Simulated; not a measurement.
**Single-point calculation, with input and output: Zn4O5 (part 1 of 2)**

System: Zn4O5 (slab, 27 atoms in the cell).
Method: DFT PBE+D3(BJ), scalar-relativistic, plane waves, PAW, no spin polarisation.

The structure derives from an entry of the Crystallography Open Database. It belongs to a series of runs on one base structure; here: the whole at its places in the relaxed adsorbed structure. Figures and captions count atoms from 1; the log counts them from 0 in places.

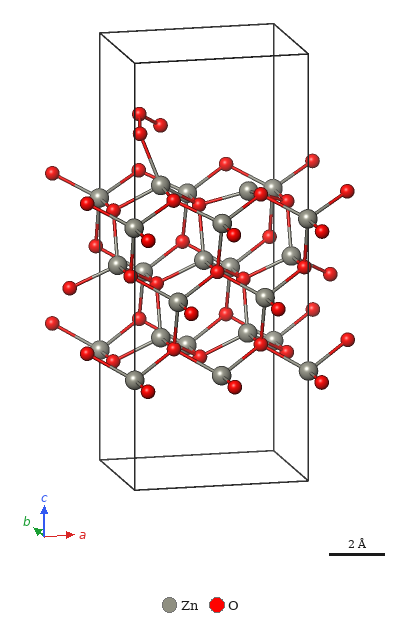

Figure 1. The structure (ball-and-stick view of the cell of the calculation, with the vacuum cut short, seen slightly off an axis; bonded neighbours outside the cell are drawn too). An atom can appear more than once, as a periodic image.

The input:
```yaml
crystal:
  lattice:
    - [6.5094894534, 0.0, 0.0]
    - [0.0, 5.2564237873, 0.0]
    - [0.0, 0.0, 25.9473471044]
  atoms:
    - { symbol: Zn, position: [0.5, 0.9983827816, 0.3083166833] }
    - { symbol: Zn, position: [0.0, 0.9983827816, 0.3083166833] }
    - { symbol: O, position: [0.5, 0.6195172184, 0.3083166833] }
    - { symbol: O, position: [0.0, 0.6195172184, 0.3083166833] }
    - { symbol: Zn, position: [0.75, 0.4983827816, 0.3445270854] }
    - { symbol: Zn, position: [0.25, 0.4983827816, 0.3445270854] }
    - { symbol: O, position: [0.75, 0.1195172184, 0.3445270854] }
    - { symbol: O, position: [0.25, 0.1195172184, 0.3445270854] }
    - { symbol: Zn, position: [0.75, 0.9983827816, 0.4169478896] }
    - { symbol: Zn, position: [0.25, 0.9983827816, 0.4169478896] }
    - { symbol: O, position: [0.75, 0.6195172184, 0.4169478896] }
    - { symbol: O, position: [0.25, 0.6195172184, 0.4169478896] }
    - { symbol: Zn, position: [0.001582862, 0.4979553355, 0.4516921339] }
    - { symbol: Zn, position: [0.4980050421, 0.4989974125, 0.4522951] }
    - { symbol: O, position: [0.0004387126, 0.1189789051, 0.4522627479] }
    - { symbol: O, position: [0.4999890729, 0.1198946965, 0.4519702103] }
    - { symbol: Zn, position: [-0.0037484027, 0.9988742679, 0.5267090833] }
    - { symbol: Zn, position: [0.5039498394, 1.0005941752, 0.5265758348] }
    - { symbol: O, position: [0.0024445558, 0.621541046, 0.524896314] }
    - { symbol: O, position: [0.494997447, 0.6209536044, 0.5265414044] }
    - { symbol: Zn, position: [0.2492949815, 0.4958879099, 0.5631204236] }
    - { symbol: Zn, position: [0.750554909, 0.4710535354, 0.5494723809] }
    - { symbol: O, position: [0.2494124455, 0.1275248202, 0.5573873891] }
    - { symbol: O, position: [0.7501843589, 0.1188655613, 0.5600019564] }
    - { symbol: O, position: [0.3386027838, 0.9486602793, 0.6283375342] }
    - { symbol: O, position: [0.1941617567, 0.8362313168, 0.651433494] }
    - { symbol: O, position: [0.1498591554, 0.5946319234, 0.6342046499] }
basis:
  ecutwfc: 420
kpoints:
  mp_grid: { grid: [3, 3, 1] }
hamiltonian:
  xc: pbe
  dispersion: d3bj
scf:
  occupations: { method: gaussian, width: 0.05 }
output:
  forces: true
  eigenvalues: true
  write_density: true
  volumetric_format: npy
efield:
  axis: 3
  dipole_correction: true
  ramp_width: 0.04
```

Machine: 4 threads of Intel Xeon (Granite Rapids), 32 GiB of memory available, shared host.

Launched with:
```bash
dft run input.yaml --threads 4 --pin off --max-ram 10240MiB --backend cpu --events-out ev --progress --plain --runs-dir out
```

What the program printed:
```
Engine: dft, x86_64-unknown-linux-gnu
Pseudopotentials: kind: paw
Pseudopotential: Zn, paw, valence charge 12, recommended cutoff 420 eV (normal), Zn.paw
Pseudopotential: O, paw, valence charge 6, recommended cutoff 420 eV (normal), O.paw
Functional definition: PBE
  parameter kappa = 0.804
  parameter beta = 0.06672455060314922
  exchange = pbe_x(kappa = kappa, mu = beta*pi^2/3)
  correlation = pbe_c(beta = beta)
Crystal: 27 atoms, lattice volume = 887.831 Å³
Basis set: ecut = 420 eV, 17295 PW (Γ), exchange–correlation on 90×72×360 points (8 copies of the dense FFT grid, shifted against one another)
Bands: 144, of which v1, the nominal top of the filled ones, is band 117 counted from 1 (116 counted from 0)
Symmetry: 1 space group operations
Space group: P1 (ITA 1), of the structure as read, at distance tolerance 9.6e-5 Å
k-points: 5 of 9 (time reversal used)
Non-local potential: Zn, projectors of the file, l = 0: 2, l = 1: 2, l = 2: 3, l = 3: 1
Non-local potential: O, projectors of the file, l = 0: 2, l = 1: 2, l = 2: 1
PAW form: soft (Blöchl's): semilocal exchange-correlation on the pseudo side does not see the compensation charge
PAW one-centre angular grid: Zn, 590 points (default); XC on 64 Gauss nodes
PAW one-centre angular grid: O, 110 points (default); XC on 64 Gauss nodes
Initial density: superposition of atomic densities (neutral atoms: chi_scale 0, normalization atom), corrected by the library's trained network
Initial wavefunctions: pseudopotential atomic-orbital guess
Functional: x = pbe(κ = 0.804, μ = 0.2195149727645171), c = pbe(β = 0.06672455060314922)
SCF iter   1: F=—  HF=-48336.404162 eV  |F-HF|=—  |Δ(HF+E_count)|=         —  Δρ=4.91e-3  dr2=2.89e-1  ethr=1.77e-3  p=-0.337 e·Å  D=-6.88e-2 V/Å  ΔV_dip=1.78 eV  dr2_dipole=5.83e-2  V_vac-E_F(+/−)=6.33/4.54 eV  ⟨swp⟩=7.4  Hψ=3279  notcnv=0  defer=84
efield: sawtooth ramp at fractional position 0.9599 (placed from the atoms, in the widest stretch of the axis that holds none; the zero of the levels goes with the place), width 0.0400; the density the first Hamiltonian is built on has a dipole p = -0.337 e·Å; the dipole correction subtracts the counter field D = -6.88e-2 V/Å, which shifts the + side's vacuum level by +1.78 eV against the − side's; the planar-averaged density in the ramp window peaks in size at 5.7e-6 e/Å³
preconditioner: auto → Resta (q_TF=auto, 2.185 Å⁻¹)  ε∞=3.6  [insulator: Δε(μ)=0.686 eV  Ē_g=11.780 eV  σ=0.050 eV  W_gap=1.00  n_scr=152 (ndim 8)  ℏωp=19.1 eV  f_vac=0.612  D(μ)=0.00/eV (n_scr^D=0)  ε∞_Penn≈3.6  vacuum switching on, ρ_ref=1.0e-2 e/Å³]
SCF iter   2: F=—  HF=-48336.361732 eV  |F-HF|=—  |Δ(HF+E_count)|=   4.24e-2  Δρ=4.21e-3  dr2=1.45e-1  ethr=1.24e-4  p=-0.187 e·Å  D=-3.80e-2 V/Å  ΔV_dip=0.99 eV  dr2_dipole=1.17e-4  V_vac-E_F(+/−)=5.91/4.92 eV  ⟨swp⟩=2.0  Hψ=1437  notcnv=0  defer=113
SCF iter   3: F=—  HF=-48336.349112 eV  |F-HF|=—  |Δ(HF+E_count)|=   1.26e-2  Δρ=2.75e-3  dr2=6.58e-2  ethr=6.19e-5  p=-0.181 e·Å  D=-3.68e-2 V/Å  ΔV_dip=0.96 eV  dr2_dipole=3.47e-7  V_vac-E_F(+/−)=5.86/4.90 eV  ⟨swp⟩=2.4  Hψ=1444  notcnv=0  defer=103
SCF iter   4: F=—  HF=-48336.343138 eV  |F-HF|=—  |Δ(HF+E_count)|=   5.97e-3  Δρ=1.09e-3  dr2=1.18e-2  ethr=2.81e-5  p=-0.174 e·Å  D=-3.54e-2 V/Å  ΔV_dip=0.92 eV  dr2_dipole=9.71e-4  V_vac-E_F(+/−)=5.84/4.92 eV  ⟨swp⟩=2.0  Hψ=1186  notcnv=0  defer=103
SCF iter   5: F=—  HF=-48336.342477 eV  |F-HF|=—  |Δ(HF+E_count)|=   6.62e-4  Δρ=8.40e-4  dr2=7.83e-3  ethr=5.02e-6  p=-0.154 e·Å  D=-3.15e-2 V/Å  ΔV_dip=0.82 eV  dr2_dipole=2.40e-4  V_vac-E_F(+/−)=5.78/4.96 eV  ⟨swp⟩=2.0  Hψ=1184  notcnv=0  defer=103
SCF iter   6: F=—  HF=-48336.342022 eV  |F-HF|=—  |Δ(HF+E_count)|=   4.55e-4  Δρ=3.13e-4  dr2=1.11e-3  ethr=3.34e-6  p=-0.152 e·Å  D=-3.09e-2 V/Å  ΔV_dip=0.80 eV  dr2_dipole=4.39e-5  V_vac-E_F(+/−)=5.77/4.97 eV  ⟨swp⟩=2.0  Hψ=655  notcnv=0  defer=103
SCF iter   7: F=—  HF=-48336.342040 eV  |F-HF|=—  |Δ(HF+E_count)|=   1.85e-5  Δρ=9.91e-5  dr2=1.08e-4  ethr=4.74e-7  p=-0.150 e·Å  D=-3.06e-2 V/Å  ΔV_dip=0.79 eV  dr2_dipole=3.62e-6  V_vac-E_F(+/−)=5.76/4.97 eV  ⟨swp⟩=2.2  Hψ=1138  notcnv=0  defer=103
SCF iter   8: F=—  HF=-48336.342054 eV  |F-HF|=—  |Δ(HF+E_count)|=   1.38e-5  Δρ=3.69e-5  dr2=1.17e-5  ethr=4.63e-8  p=-0.150 e·Å  D=-3.06e-2 V/Å  ΔV_dip=0.79 eV  dr2_dipole=4.44e-8  V_vac-E_F(+/−)=5.76/4.97 eV  ⟨swp⟩=2.0  Hψ=1190  notcnv=0  defer=103
SCF iter   9: F=—  HF=-48336.341957 eV  |F-HF|=—  |Δ(HF+E_count)|=   9.73e-5  Δρ=1.47e-5  dr2=1.68e-6  ethr=4.98e-9  p=-0.150 e·Å  D=-3.06e-2 V/Å  ΔV_dip=0.79 eV  dr2_dipole=4.85e-10  V_vac-E_F(+/−)=5.76/4.97 eV  ⟨swp⟩=2.2  Hψ=1294  notcnv=0  defer=103
SCF iter  10: F=—  HF=-48336.341958 eV  |F-HF|=—  |Δ(HF+E_count)|=   1.41e-6  Δρ=6.25e-6  dr2=2.61e-7  ethr=7.17e-10  p=-0.150 e·Å  D=-3.06e-2 V/Å  ΔV_dip=0.79 eV  dr2_dipole=8.02e-10  V_vac-E_F(+/−)=5.76/4.97 eV  ⟨swp⟩=2.0  Hψ=1187  notcnv=0  defer=103
SCF iter  11: F=-48336.341959 eV  HF=-48336.341959 eV  |F-HF|=1.08e-7  |Δ(HF+E_count)|=   3.34e-7  Δρ=3.21e-6  dr2=7.46e-8  ethr=4.27e-11  p=-0.150 e·Å  D=-3.06e-2 V/Å  ΔV_dip=0.79 eV  dr2_dipole=1.47e-10  V_vac-E_F(+/−)=5.76/4.97 eV  ⟨swp⟩=21.0  Hψ=4713  notcnv=0
SCF 1 converged in 11 iterations: F = -48336.341959 eV  dr2 = 7.46e-8
  greatest PAW one-centre occupation: 0.988 electrons in one spin orbital (limit 2), on the Zn atom at site 1 (counted from 0), in its partial waves of l = 2
```

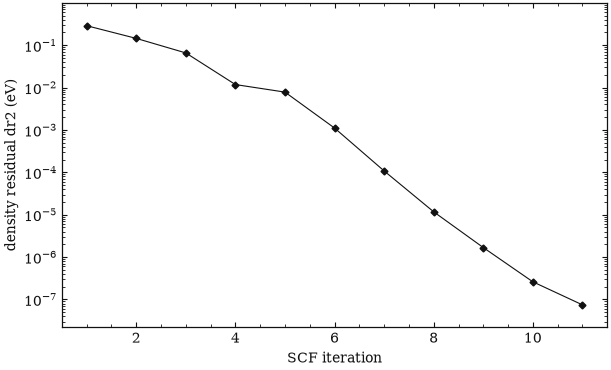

Figure 2. Convergence of the self-consistent field: density residual dr2 against the SCF iteration. The residual falls at every step.

```
SCF converged after 11 iterations
Free energy (F): -48336.341959 eV
Harris-Foulkes:  -48336.341959 eV  (|F-HF|=1.08e-7)
Internal energy: -48336.341957 eV  (E = F + TS)
E sigma→0 (E₀):  -48336.341958 eV
Entropy (-TS):   -0.000001 eV (-0.000 meV/atom)
Fermi energy:    -0.915710 eV
Dipole field:    D = -0.030624 V/Å  (p = -0.150257 e·Å, saw-weighted, corrected)
Work function:   Φ+ = 5.7646 eV   Φ− = 4.9700 eV
Levels:          The Fermi level and band energies are counted from a zero that moves with the ramp; work functions are not
--- Per-component energies (eV) ---
  E_band       = -1648.045696
  E_kinetic    = 4172.627903
  E_local      = -288100.863086  (includes V_loc(G=0)·N_el)
  E_nonlocal   = 8149.599192
  E_hartree    = 140757.066613
  E_xc         = -2731.761532
  E_vxc        = -2008.455803  (∫ρ·V_xc dr)
  E_paw        = -24346.945262  (= ΣΔE_a)
  E_vpaw       = -5369.558559  (= ΣTr[D̂ρ^β])
  E_aug_tail   = 0.031816  (compensation charges beyond the density's cutoff)
  E_efield     = 0.002301  (sawtooth field / dipole correction)
  E_vefield    = -5.571782  (∫n·V_field dr)
  E_ewald      = 113768.198254
  E_disp       = -4.298157  (pairwise vdW)
  E_smearing   = -0.000001  (= −TS)
  E_closure    = -0.000000  (closes the sum)
  Σ components = -48336.341959   (vs F -48336.341959, Δ=0.00e0)
--- Forces (eV/Å), atoms counted from 1 ---
  atom   1  Zn    -0.00190318    -1.35073442     1.13662465
  atom   2  Zn     0.00092720    -1.34872325     1.13331128
  atom   3  O      0.00155551     0.71990100     0.12229740
  atom   4  O     -0.00066814     0.71764008     0.12722783
  atom   5  Zn    -0.00827527     0.67454064    -0.79636361
  atom   6  Zn     0.00673356     0.67509053    -0.81041653
  atom   7  O      0.00956444     0.06421857    -0.96193470
  atom   8  O     -0.00427060     0.06405772    -0.97030849
  atom   9  Zn     0.00264142    -0.18274567     0.20884057
  atom  10  Zn     0.01451380    -0.18081576     0.20813562
  atom  11  O     -0.06052138     0.03400551     0.38108301
  atom  12  O      0.03867240     0.09658419     0.21876791
  atom  13  Zn     0.00652618    -0.00539468    -0.00534763
  atom  14  Zn    -0.00041909    -0.00388339     0.00225740
  atom  15  O      0.00403894     0.00173382     0.00278779
  atom  16  O      0.00240385     0.00366629     0.00228327
  atom  17  Zn    -0.00499424     0.01195522    -0.00742141
  atom  18  Zn    -0.00627436     0.00652975    -0.00188518
  atom  19  O      0.00370586     0.00500223     0.00491467
  atom  20  O     -0.00868885    -0.00279388     0.00261633
  atom  21  Zn     0.00099473    -0.00745783    -0.01268001
  atom  22  Zn     0.00776736    -0.01781068     0.00814055
  atom  23  O     -0.00055308     0.00482968    -0.00136876
  atom  24  O      0.00230477     0.01413979     0.00836738
  atom  25  O     -0.00786323     0.01960718     0.01772527
  atom  26  O      0.03031541     0.00545593    -0.02492372
  atom  27  O     -0.02814214    -0.01853478     0.00730755
  max |Σ_I F_I| component: 9.19e-5 eV/Å
--- Band table (eV; the first three rows and the last of 5) ---
```

The PBE+D3(BJ) single point behind this (27 atoms in its input) took 14 s of wall time on 4 threads of Intel Xeon 6975P-C (Granite Rapids). The machine was shared with other jobs. The program was a development build.
